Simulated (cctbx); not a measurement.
# Structure factors of CsSnBr₃: free atoms against the crystal

CsSnBr₃ in the cubic space group Pm3̄m; a = 5.849 Å. Static structure factors of the conventional cell, from a density by PBE in GPAW (a 450 eV cutoff and 3 × 3 × 3 k-points), are set against those of free spherical atoms at the same places. The cell and the atoms were relaxed with PBE first. The right panel gives the relative changes of the structure factors for X-rays and for electrons, without the weakest reflections.

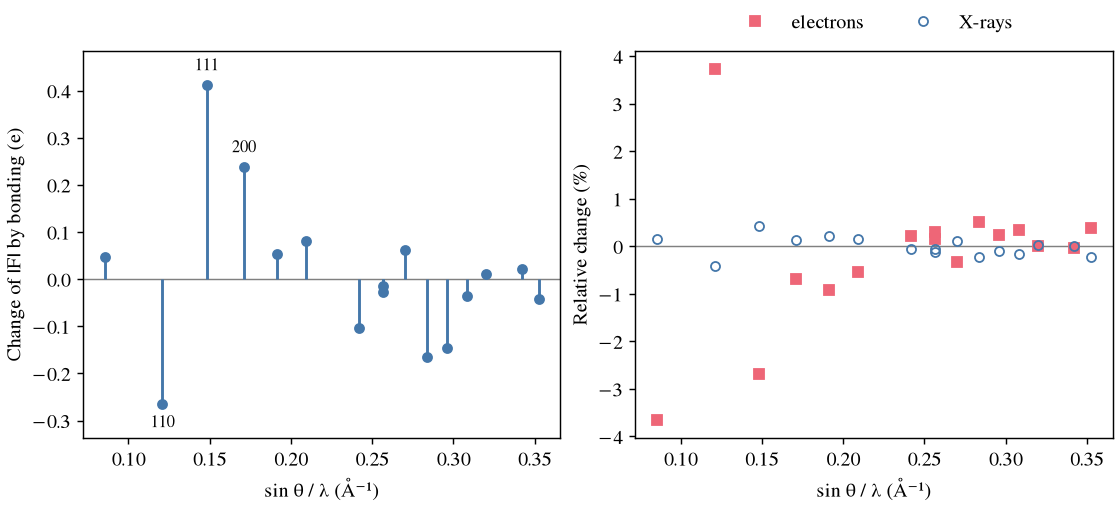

Among the reflections shown the largest change is on 111: |F| goes from 94.59 to 95.00 e, a change of +0.4 %. Electrons feel the nuclei and the electrons together, and at low angles the two nearly cancel, so the same change of density weighs more: for electrons the structure factor of 110 changes by 3.7 %, for X-rays by −0.4 %.

| reflection | d (Å) | free atoms (e) | crystal (e) | change (e) |
| --- | --- | --- | --- | --- |
| 100 | 5.849 | 28.71 | 28.76 | 0.047 |
| 110 | 4.136 | 62.90 | 62.63 | −0.265 |
| 111 | 3.377 | 94.59 | 95.00 | 0.412 |
| 200 | 2.924 | 175.22 | 175.46 | 0.238 |
| 210 | 2.616 | 24.48 | 24.54 | 0.054 |
| 211 | 2.388 | 55.70 | 55.78 | 0.082 |
| 220 | 2.068 | 157.11 | 157.00 | −0.103 |
| 221 | 1.950 | 22.15 | 22.12 | −0.028 |

Values given without a source come from calculations.

Measured cost of this study's runs, whether or not they are used above (CsSnBr3), on shared hosts:

| program | run | level | atoms | k-mesh | cutoff | hardware | wall time |
| --- | --- | --- | --- | --- | --- | --- | --- |
| GPAW | SCF and density | PBE | 5 | 3×3×3 | 450 eV | 4 MPI ranks of Arm Neoverse V2 | 6.6 s |
| cctbx | structure factors | – | – | – | – | 1 thread of Arm Neoverse V2 | 0.26 s |

Each time is that of one step. Some steps read the files of earlier runs, which need not all be listed here.
